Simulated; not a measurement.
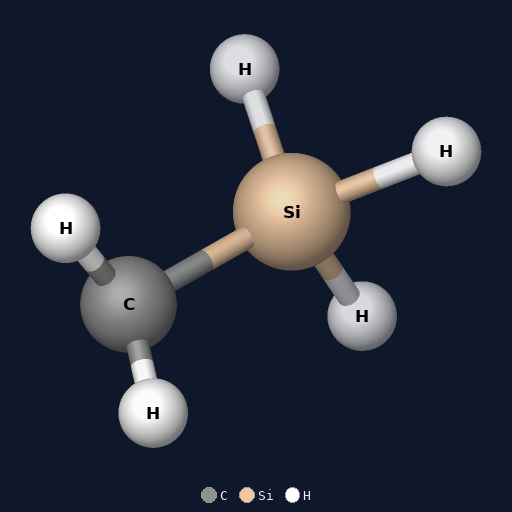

The species has charge −1 and is a spin singlet. Geometry: atoms displaced at random (about 0.015 Å) from a stationary point of GFN2-xTB. Level of theory: RKS r2SCAN-D4/def2-TZVPPD.

Give the dispersion correction at this level.

−3.1 kJ/mol.

Time and hardware: the r2SCAN-D4/def2-TZVPPD run behind this (7 atoms in its input) needed 2 s (wall time) on 4 threads (processor not recorded). The program was a development build.
